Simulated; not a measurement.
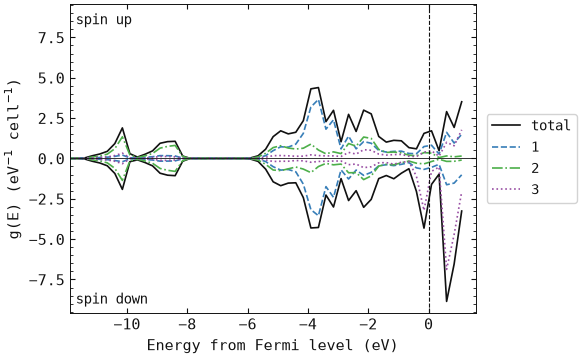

Density of states. Energies are counted from the Fermi level. The partial curves are projected on Löwdin-orthogonalised atomic shells. Spin-down states are drawn negative.

Calculation on CeMn₂Ge₂, space group I4/mmm (No. 139), 5 atoms in the cell, a structure borrowed from another compound; a = 4.09 Å, b = 4.09 Å, c = 6.23 Å, α = 70.83°, β = 70.83°, γ = 90.00°.

DFT with r2SCAN, PAW plane waves, spin-polarised, 6×6×6 k mesh.

Question: Assign each number in the legend. The candidates: Ce, Ge, Mn.

Answer: 1 is Mn; 2 is Ge; 3 is Ce.

Question: Metal or insulator, and how many states lie at the Fermi level?

Answer: It is a metal. The density of states at the Fermi level isn't well fixed here: it changes fast, and within 0.3 eV it runs from 1.8 to 5.9 per eV and cell.

The run may have settled in a state above the lowest, so this need not be the ground state. The structure was built from a prototype or by substitution, so it need not be a known phase.

Timing: the run behind this (5 atoms in its input) needed 5.8 min (wall time) on one thread (processor not recorded). The program was a development build.
